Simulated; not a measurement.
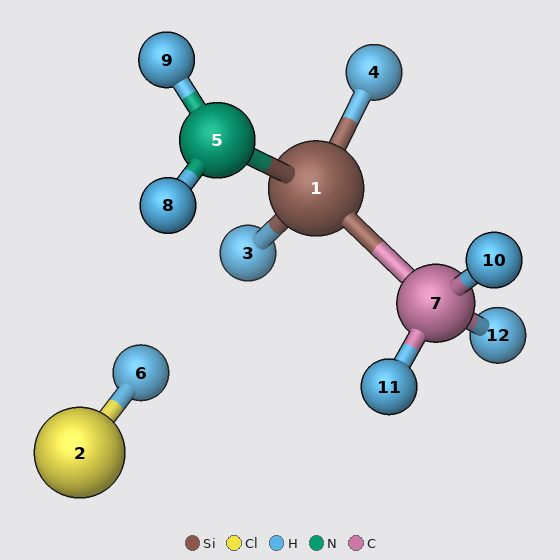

The atoms are numbered. The geometry was computed by an optimisation with PBE0-D4/def2-TZVP.

What is the geometry at Si1?

Answer. Si1 has 4 neighbours (H3 at 1.51, H4 at 1.49, N5 at 1.72, C7 at 1.86 Å); the arrangement is tetrahedral.

Describe the coordination of atom 7.

Answer. C7 has 4 neighbours (Si1 at 1.86, H10 at 1.09, H11 at 1.09, H12 at 1.09 Å); the arrangement is tetrahedral.

Timing: the PBE0-D4/def2-TZVP run behind this (12 atoms in its input) needed 2.3 min of wall time on 4 threads of Arm Neoverse V2. The host was shared, so the time is rough. The program was a development build.
